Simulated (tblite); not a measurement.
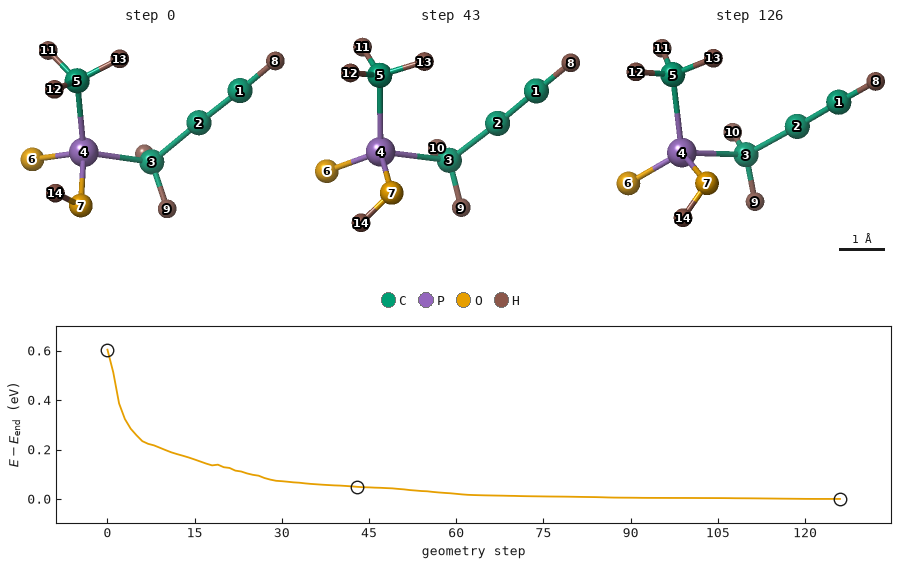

Frames of a relaxation of C4H7O2P, marked on the history of the run. A ball-and-stick model, seen at a tilt.

Theory: GFN2-xTB geometry optimisation, gas phase (tblite 0.8.0). 

Question: What happens along the run?

Answer: Over 126 geometry steps the energy falls by 0.604 eV. The largest move after the best rigid fit is that of H14, 0.86 Å. By element the largest moves are H 0.86 Å, O 0.84 Å, C 0.36 Å, P 0.17 Å. Some distances before and after: P4–O7 1.684 → 1.614 Å, C3–P4 1.790 → 1.846 Å, C3–H9 1.129 → 1.094 Å, C1–H8 1.081 → 1.049 Å. Bond angles that change, for instance: C3–P4–C5 114.3° → 106.1°, C5–P4–O6 108.7° → 116.6°, C3–P4–O6 109.0° → 114.4°. Among other motions, groups turn about P4–O7 by about 90°, P4–C5 by about 40°, C3–P4 by about 40°. Cost: 0.72 s on 1 thread of Arm Neoverse V1, on a shared host. From step 0 to 43: H14 moves most (0.83 Å), energy −0.555 eV. From step 43 to 126: H atoms move most (0.54 Å), energy −0.049 eV.
